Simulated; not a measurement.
# SiC/AlN/ZrB2: a contact from a semiconductor to a metal, part 4 of 5

Wanted: barrier heights, local density of states and T(E) for SiC/AlN/ZrB2. The semiconductor is SiC zinc blende(111), undoped, with its far face capped by hydrogen, and the metal is ZrB2 AlB2(0001), with AlN wurtzite(0001) between them (whole bilayers). After relaxation the nearest pair at the metal is Zr–Al at 3.10 Å, at a slant. The common net has a side of 3.097 Å, which strains the semiconductor by +0.0 %, the layer between by -1.1 % and the metal by -2.6 %, against typed lattice constants near PBE's. The first steps treat the bulk crystals alone.

PBE DFT, plane waves, PAW files (the session's first sound run).

So far, channels of the lower lead: step 5 (T(E) from the semiconductor into the metal, atomic planes …) 0.0278.

### Step 6. The contact's transmission, atomic planes in the barrier 8, gap between the electrodes 12.69 Å

Level of this step: PBE DFT, plane waves, PAW files; ballistic transmission by layer matching between semi-infinite leads.

System of this step: SiC/AlN/ZrB2. The cell holds 41 atoms: 7 C, 7 Si, 4 N, 4 Al, 6 Zr, 12 B and 1 H. Its edges and angles: a = 3.097 Å, b = 3.097 Å, c = 63.255 Å, α = 90.0°, β = 90.0°, γ = 120.0°. Regions: left electrode, 14 atoms (7 C and 7 Si); barrier, 8 atoms (4 N and 4 Al); right electrode, 18 atoms (6 Zr and 12 B). Vacuum lies along c.

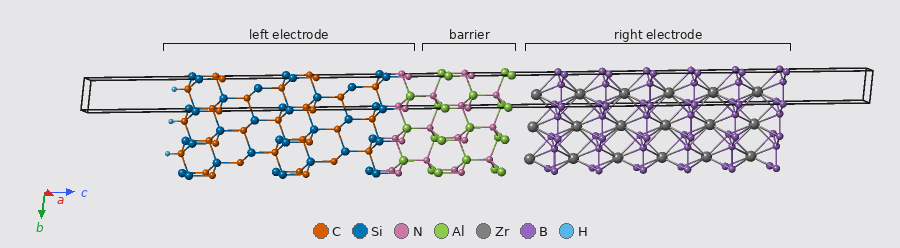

The cell of this step (carbon orange, silicon blue, nitrogen pink, aluminium green, zirconium grey, boron purple, hydrogen blue). Bonds to atoms that aren't drawn are left out. 1×3×1 cells are drawn. Some periodic images of atoms are drawn too.

A thicker layer between them.

File input.yaml:

```yaml
crystal:
  lattice:
    - [3.097, 0.0, 0.0]
    - [-1.5485, 2.6820806755, 0.0]
    - [0.0, 0.0, 63.2548556281]
  atoms:
    - { symbol: C, position: [0.66666667, 0.33333333, 0.1280534106] }
    - { symbol: Si, position: [0.0, 0.0, 0.1380464669] }
    - { symbol: C, position: [0.0, 0.0, 0.1680293525] }
    - { symbol: Si, position: [0.33333333, 0.66666667, 0.1780224088] }
    - { symbol: C, position: [0.33333333, 0.66666667, 0.2080052943] }
    - { symbol: Si, position: [0.66666667, 0.33333333, 0.2179983506] }
    - { symbol: C, position: [0.66666667, 0.33333333, 0.2479812362] }
    - { symbol: Si, position: [0.0, 0.0, 0.2579742925] }
    - { symbol: C, position: [0.0, 0.0, 0.287957178] }
    - { symbol: Si, position: [0.33333333, 0.66666667, 0.2979502344] }
    - { symbol: C, position: [0.33333333, 0.66666667, 0.3279331199] }
    - { symbol: Si, position: [0.66666667, 0.33333333, 0.3379261762] }
    - { symbol: C, position: [0.66666667, 0.33333333, 0.3681632286] }
    - { symbol: Si, position: [0.0, 0.0, 0.3774169593] }
    - { symbol: "N", position: [0.0, 0.0, 0.4060748975] }
    - { symbol: Al, position: [0.33333333, 0.66666667, 0.416784176] }
    - { symbol: "N", position: [0.33333333, 0.66666667, 0.4462837739] }
    - { symbol: Al, position: [0.0, 0.0, 0.4570492029] }
    - { symbol: "N", position: [0.0, 0.0, 0.4865648442] }
    - { symbol: Al, position: [0.33333333, 0.66666667, 0.4973063576] }
    - { symbol: "N", position: [0.33333333, 0.66666667, 0.5268057457] }
    - { symbol: Al, position: [0.0, 0.0, 0.5379505316] }
    - { symbol: Zr, position: [0.33333333, 0.66666667, 0.5779710314] }
    - { symbol: B, position: [0.66666667, 0.33333333, 0.6054947929] }
    - { symbol: B, position: [0.0, 0.0, 0.6055498283] }
    - { symbol: Zr, position: [0.33333333, 0.66666667, 0.6339825963] }
    - { symbol: B, position: [0.66666667, 0.33333333, 0.6623552588] }
    - { symbol: B, position: [0.0, 0.0, 0.6623552588] }
    - { symbol: Zr, position: [0.33333333, 0.66666667, 0.6907279213] }
    - { symbol: B, position: [0.66666667, 0.33333333, 0.7191005838] }
    - { symbol: B, position: [0.0, 0.0, 0.7191005838] }
    - { symbol: Zr, position: [0.33333333, 0.66666667, 0.7474732463] }
    - { symbol: B, position: [0.66666667, 0.33333333, 0.7758459088] }
    - { symbol: B, position: [0.0, 0.0, 0.7758459088] }
    - { symbol: Zr, position: [0.33333333, 0.66666667, 0.8042185713] }
    - { symbol: B, position: [0.66666667, 0.33333333, 0.8325912337] }
    - { symbol: B, position: [0.0, 0.0, 0.8325912337] }
    - { symbol: Zr, position: [0.33333333, 0.66666667, 0.8609638962] }
    - { symbol: B, position: [0.66666667, 0.33333333, 0.8893365587] }
    - { symbol: B, position: [0.0, 0.0, 0.8893365587] }
    - { symbol: H, position: [0.66666667, 0.33333333, 0.1106634413] }
kpoints:
  mp_grid: { grid: [12, 12, 1] }
scf:
  occupations: { method: fermi_dirac, width: 0.1 }
  max_iter: 150
hamiltonian:
  xc: pbe
efield:
  axis: 3
  dipole_correction: true
output:
  transmission:
    kmesh: [18, 18]
    e_range: [-2.5, 2.5]
    de: 0.05
    leads: [[5, 7], [31, 34]]
  dos: { projected: true, e_range: [-6, 5], de: 0.05 }
  write_potential: true
  write_density: true
  volumetric_format: npy
```

Command:

```bash
> dft run input.yaml --threads 4 --pin off --max-ram 10240MiB --backend cpu --events-out ev --progress --plain --runs-dir out
```

Numbers of over 12 decimals in the logs are rounded to 6 here.

What it wrote:

```text
[...]
Crystal: 41 atoms, lattice volume = 525.420 Å³
Basis set: ecut = 420 eV, 10219 PW (Γ)
Bands: 140, of which v1, the nominal top of the filled ones, is band 99 counted from 1 (98 counted from 0)
Symmetry: 6 space group operations
[...]
k-points: 19 of 144 (time reversal used)
[...]
SCF iter   1: F=—  HF=-36912.388645 eV  |F-HF|=—  |Δ(HF+E_count)|=         —  Δρ=1.18e-2  dr2=2.05e2  ethr=1.77e-3  p=-0.077 e·Å  D=-2.65e-2 V/Å  ΔV_dip=1.67 eV  dr2_dipole=3.40e2  V_vac-E_F(+/−)=5.83/4.13 eV  ⟨swp⟩=8.9  Hψ=14545  notcnv=0  defer=259
[...]
SCF iter  16: F=-36911.190469 eV  HF=-36911.190469 eV  |F-HF|=1.93e-8  |Δ(HF+E_count)|=   3.14e-9  Δρ=1.36e-6  dr2=3.42e-8  ethr=5.08e-11  p=-0.158 e·Å  D=-5.43e-2 V/Å  ΔV_dip=3.43 eV  dr2_dipole=2.25e-9  V_vac-E_F(+/−)=6.17/2.74 eV  ⟨swp⟩=4.1  Hψ=5029  notcnv=0
[...]
SCF 1 converged in 16 iterations: F = -36911.190469 eV  dr2 = 3.42e-8
[...]
transmission: 200 of 1998 steps passed
transmission: 400 of 1998 steps passed
[...]
transmission: 1998 of 1998 steps passed
[...]
SCF converged after 16 iterations
Free energy (F): -36911.190469 eV
[...]
Internal energy: -36911.043580 eV  (E = F + TS)
E sigma→0 (E₀):  -36911.117025 eV
Entropy (-TS):   -0.146889 eV (-3.583 meV/atom)
Fermi energy:    9.182099 eV
Dipole field:    D = -0.054318 V/Å  (p = -0.157722 e·Å, saw-weighted, corrected)
Work function:   Φ+ = 6.1669 eV (in doubt: plateau slope 3.8e-2 eV/Å)   Φ− = 2.7351 eV
[...]
--- Band table (eV; the first three rows and the last of 19) ---
  k-point 0: bands = [... 95 lower, 9.4269, 9.5950, 10.1907, 10.1907, 10.2082, 10.3994, 10.3994, 10.5293, ... 37 higher]
  k-point 1: bands = [... 95 lower, 9.1223, 9.4284, 9.8049, 9.9996, 10.3422, 10.4207, 10.5277, 10.6254, ... 37 higher]
  k-point 2: bands = [... 95 lower, 8.6912, 8.7117, 9.0430, 9.4930, 10.2865, 10.6278, 10.7098, 10.9305, ... 37 higher]
  k-point 18: bands = [... 95 lower, 6.8715, 8.3203, 8.9952, 9.4714, 9.4714, 11.1110, 11.1443, 11.1473, ... 37 higher]
--- Transmission ---
  basis      : 73 plane waves across, 54 finite elements along
  points     : 37, standing for a mesh of 18 x 18
[...]
channels       : 2.777778e-2 a spin
[...]
slowest decay  : 0.0678 /Å at (0.4444, 0.0556)
[...]
channels       : 2.067901e-1 a spin
[...]
slowest decay  : 0.0096 /Å at (0.2222, 0.2222)
  junction   : crystal 0 to crystal 1, 16.95 to 45.69 Å
    transmission   : 0.000000e0 a spin
[...]
```

Run time: 2.9 min. Hardware: 4 threads of Arm Neoverse V2, shared host; peak memory 2.8 GiB.

Numbers from this step:

| Quantity | Value |
| --- | --- |
| free energy | -36911.1905 eV |
| Fermi energy | 9.182 eV |
| potential step in the lower lead | 124.5 meV |
| potential step in the upper lead | 133.9 meV |

One spin. Transmission, zone mean against energy, zero at the Fermi level:

```csv
energy (eV),"transmission, zone mean"
-2.5000,1.4e-4
-2.2500,1.1e-4
-2.0000,4.4e-5
-1.7500,4.1e-5
-1.5000,0
-1.2500,0
-1.0000,0
-0.7500,0
-0.5000,0
-0.2500,0
0.0000,0
0.2500,0
0.5000,4.6e-7
0.7500,3.6e-6
1.0000,1.4e-5
1.2500,4.7e-5
1.5000,0.00154
1.7500,0.0289
2.0000,0.0232
2.2000,0.0527
2.2500,0.0422
2.5000,0.0996
```

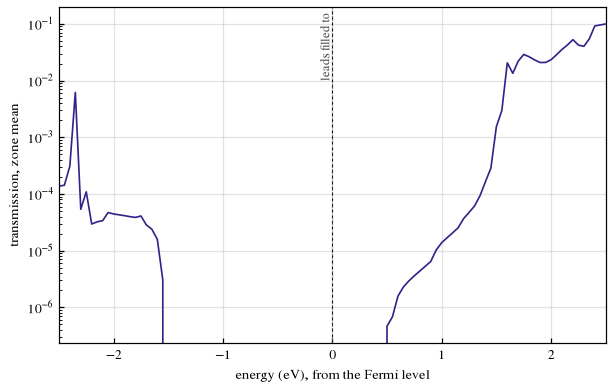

Transmission, zone mean, plotted against energy.

One spin. The open channels, zone mean by energy, zero at the Fermi level:

```csv
energy (eV),lower lead,upper lead
-2.5000,0.972,0.559
-2.2500,0.620,0.920
-2.0000,0.435,1
-1.7500,0.213,0.796
-1.5000,0,0.731
-1.2500,0,0.676
-1.0000,0,0.472
-0.7500,0,0.546
-0.5000,0,0.299
-0.2500,0,0.299
0.0000,0.0278,0.207
0.2500,0.0648,0.410
0.5000,0.139,0.559
0.7500,0.176,0.725
1.0000,0.306,0.775
1.2500,0.343,1.07
1.5000,0.472,1.36
1.7500,0.528,1.45
2.0000,0.602,1.60
2.2500,0.713,1.62
2.5000,0.898,1.63
```

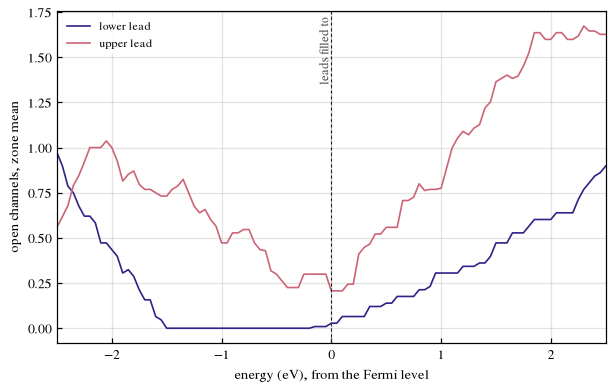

Open channels, zone mean, plotted against energy.

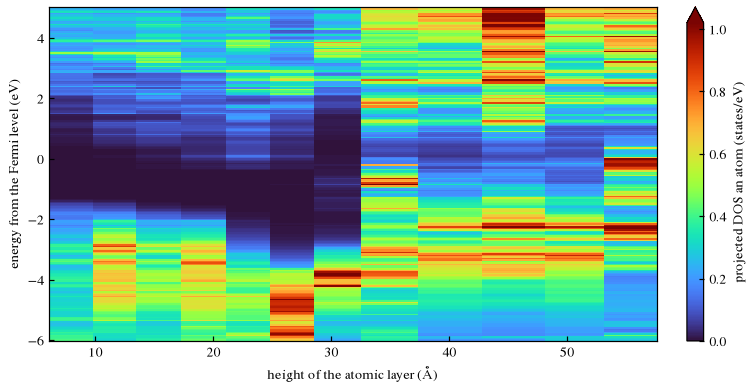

Projected DOS an atom over height of the atomic layer and energy from the Fermi level. Layers: H C Si C Si C Si C Si C Si C Si C Si N Al N Al N Al N Al Zr B2 Zr B2 Zr B2 Zr B2 Zr B2 Zr B2; projections on atoms miss part of the total, and the computed bands can run out at the top of the range; a column is the mean of 3 neighbouring layers, the last of those left over.

The semiconductor's channels close between -1.55 and -0.15 eV. In the worse lead the potential repeats within 134 meV, which the program flags as too much for a lead, so the metal lead, which has this step, is on the short side. At one or more of this run's solves the program warned of density in the dipole ramp over its bound, where dipole, forces and levels can be off.

### Step 7. T(E) from the semiconductor into the metal, atomic planes in the barrier 12, gap between the electrodes 17.78 Å

System of this step: SiC/AlN/ZrB2. The cell holds 45 atoms: 7 C, 7 Si, 6 N, 6 Al, 6 Zr, 12 B and 1 H. Its edges and angles: a = 3.097 Å, b = 3.097 Å, c = 68.348 Å, α = 90.0°, β = 90.0°, γ = 120.0°. Regions: left electrode, 14 atoms (7 C and 7 Si); barrier, 12 atoms (6 N and 6 Al); right electrode, 18 atoms (6 Zr and 12 B). Vacuum lies along c.

A thicker layer between them.

File input.yaml:

```yaml
crystal:
  lattice:
    - [3.097, 0.0, 0.0]
    - [-1.5485, 2.6820806755, 0.0]
    - [0.0, 0.0, 68.3482613278]
  atoms:
    - { symbol: C, position: [0.66666667, 0.33333333, 0.1185106957] }
    - { symbol: Si, position: [0.0, 0.0, 0.1277590558] }
    - { symbol: C, position: [0.0, 0.0, 0.1555075758] }
    - { symbol: Si, position: [0.33333333, 0.66666667, 0.164755936] }
    - { symbol: C, position: [0.33333333, 0.66666667, 0.1925044559] }
    - { symbol: Si, position: [0.66666667, 0.33333333, 0.2017528161] }
    - { symbol: C, position: [0.66666667, 0.33333333, 0.2295013361] }
    - { symbol: Si, position: [0.0, 0.0, 0.2387496962] }
    - { symbol: C, position: [0.0, 0.0, 0.2664982162] }
    - { symbol: Si, position: [0.33333333, 0.66666667, 0.2757465763] }
    - { symbol: C, position: [0.33333333, 0.66666667, 0.3034950963] }
    - { symbol: Si, position: [0.66666667, 0.33333333, 0.3127434564] }
    - { symbol: C, position: [0.66666667, 0.33333333, 0.3407272024] }
    - { symbol: Si, position: [0.0, 0.0, 0.3492913324] }
    - { symbol: "N", position: [0.0, 0.0, 0.375813642] }
    - { symbol: Al, position: [0.33333333, 0.66666667, 0.3857248505] }
    - { symbol: "N", position: [0.33333333, 0.66666667, 0.4130260981] }
    - { symbol: Al, position: [0.0, 0.0, 0.4229892726] }
    - { symbol: "N", position: [0.0, 0.0, 0.4503053681] }
    - { symbol: Al, position: [0.33333333, 0.66666667, 0.4602464092] }
    - { symbol: "N", position: [0.33333333, 0.66666667, 0.4875474626] }
    - { symbol: Al, position: [0.0, 0.0, 0.4975106372] }
    - { symbol: "N", position: [0.0, 0.0, 0.5248267326] }
    - { symbol: Al, position: [0.33333333, 0.66666667, 0.5347677738] }
    - { symbol: "N", position: [0.33333333, 0.66666667, 0.5620688272] }
    - { symbol: Al, position: [0.0, 0.0, 0.5723830885] }
    - { symbol: Zr, position: [0.33333333, 0.66666667, 0.609421206] }
    - { symbol: B, position: [0.66666667, 0.33333333, 0.6348938593] }
    - { symbol: B, position: [0.0, 0.0, 0.6349447933] }
    - { symbol: Zr, position: [0.33333333, 0.66666667, 0.6612587127] }
    - { symbol: B, position: [0.66666667, 0.33333333, 0.6875170056] }
    - { symbol: B, position: [0.0, 0.0, 0.6875170056] }
    - { symbol: Zr, position: [0.33333333, 0.66666667, 0.7137752986] }
    - { symbol: B, position: [0.66666667, 0.33333333, 0.7400335916] }
    - { symbol: B, position: [0.0, 0.0, 0.7400335916] }
    - { symbol: Zr, position: [0.33333333, 0.66666667, 0.7662918845] }
    - { symbol: B, position: [0.66666667, 0.33333333, 0.7925501775] }
    - { symbol: B, position: [0.0, 0.0, 0.7925501775] }
    - { symbol: Zr, position: [0.33333333, 0.66666667, 0.8188084705] }
    - { symbol: B, position: [0.66666667, 0.33333333, 0.8450667635] }
    - { symbol: B, position: [0.0, 0.0, 0.8450667635] }
    - { symbol: Zr, position: [0.33333333, 0.66666667, 0.8713250564] }
    - { symbol: B, position: [0.66666667, 0.33333333, 0.8975833494] }
    - { symbol: B, position: [0.0, 0.0, 0.8975833494] }
    - { symbol: H, position: [0.66666667, 0.33333333, 0.1024166506] }
kpoints:
  mp_grid: { grid: [12, 12, 1] }
scf:
  occupations: { method: fermi_dirac, width: 0.1 }
  max_iter: 150
hamiltonian:
  xc: pbe
efield:
  axis: 3
  dipole_correction: true
output:
  transmission:
    kmesh: [18, 18]
    e_range: [-2.5, 2.5]
    de: 0.05
    leads: [[5, 7], [35, 38]]
  dos: { projected: true, e_range: [-6, 5], de: 0.05 }
  write_potential: true
  write_density: true
  volumetric_format: npy
```

What it wrote:

```text
[...]
Crystal: 45 atoms, lattice volume = 567.728 Å³
Basis set: ecut = 420 eV, 11041 PW (Γ)
Bands: 152, of which v1, the nominal top of the filled ones, is band 107 counted from 1 (106 counted from 0)
Symmetry: 6 space group operations
[...]
k-points: 19 of 144 (time reversal used)
[...]
points     : 37, standing for a mesh of 18 x 18
[...]
channels       : 2.777778e-2 a spin
[...]
slowest decay  : 0.0692 /Å at (0.4444, 0.0556)
[...]
channels       : 2.067901e-1 a spin
[...]
slowest decay  : 0.0074 /Å at (0.2222, 0.2222)
  junction   : crystal 0 to crystal 1, 16.95 to 50.78 Å
    transmission   : 0.000000e0 a spin
[...]
[key lines of the parts left out:]
SCF converged after 17 iterations
Free energy (F): -38759.611093 eV
Fermi energy:    9.232694 eV
Dipole field:    D = -0.050296 V/Å  (p = -0.157801 e·Å, saw-weighted, corrected)
Work function:   Φ+ = 6.1635 eV (in doubt: plateau slope 9.6e-2 eV/Å)   Φ− = 2.7350 eV
```

Wall time 3.4 min (4 threads); peak memory 3.2 GiB; 13 min of CPU time.

One spin. Table of transmission, zone mean by energy, zero at the Fermi level:

```csv
energy (eV),"transmission, zone mean"
-2.500,6.5e-6
-2.000,1.4e-6
-1.500,0
-1.000,0
-0.500,0
0.000,0
0.500,6.6e-9
1.000,6.4e-7
1.500,7.2e-5
1.700,0.0105
2.000,0.00522
2.500,0.0256
```

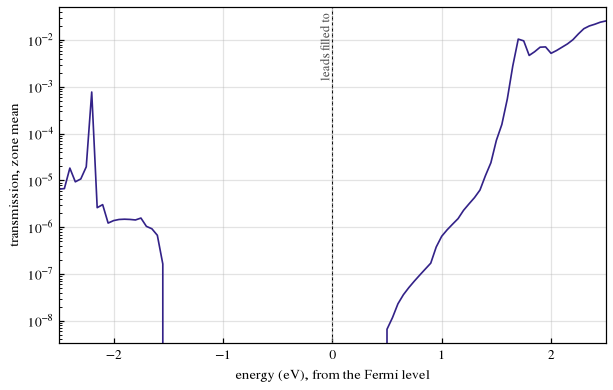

Transmission, zone mean, plotted against energy.

The semiconductor's channels close between -1.55 and -0.15 eV. In the worse lead the potential repeats within 133 meV, which the program flags as too much for a lead, so the metal lead, which has this step, is on the short side. At one or more of this run's solves the program warned of density in the dipole ramp over its bound, where dipole, forces and levels can be off.

### Step 8. Comparing the runs

Times are for 4 threads of Arm Neoverse V2, shared host. The series side by side:

```csv
no.,gap between the electrodes (Å),potential step in the lower lead (meV),time,memory (GiB)
1,7.59,124.8,2.5 min,2.4
2,12.69,124.5,2.9 min,2.8
3,17.78,123.1,3.4 min,3.2
```

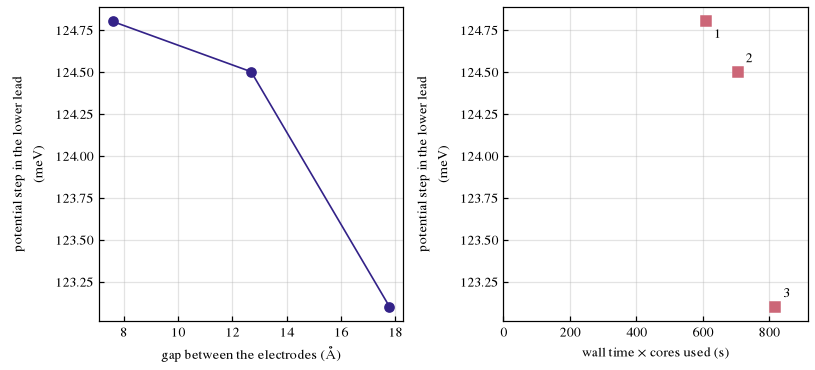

The series as plots; the last panel sets the first result against cost, with the runs numbered as in the table.

The runs together. Transmission, zone mean against energy, zero at the Fermi level:

```csv
energy (eV),7.59,12.69,17.78
-2.500,8.0e-4,1.4e-4,6.5e-6
-2.000,0.00323,4.4e-5,1.4e-6
-1.500,0,0,0
-1.000,0,0,0
-0.500,0,0,0
0.000,0,0,0
0.500,4.4e-5,4.6e-7,6.6e-9
1.000,4.0e-4,1.4e-5,6.4e-7
1.500,0.0422,0.00154,7.2e-5
1.600,0.0780,0.0206,5.5e-4
1.700,0.0530,0.0220,0.0105
2.000,0.0469,0.0232,0.00522
2.400,0.104,0.0919,0.0218
2.500,0.100,0.0996,0.0256
```

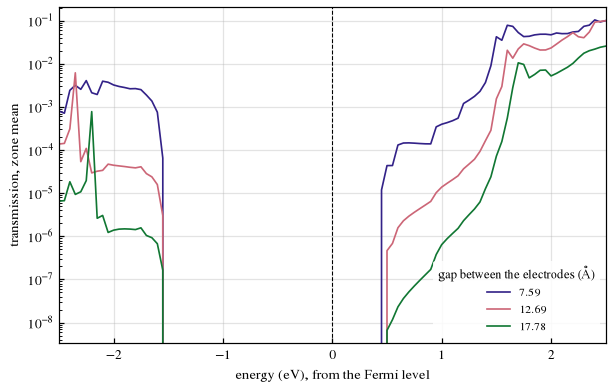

Transmission, zone mean, plotted against energy.

(Part 4 of 5 ends here.)

[Logs are printed without paths, hosts, clocks, repeated set-up lines and the standing remarks that a program may print on its own settings, such as how far it seeks lower states.]

[Hosts, paths, dates, database ids (printed as entryN), source tags and the programs' standing remarks are cut or masked in the printed files.]
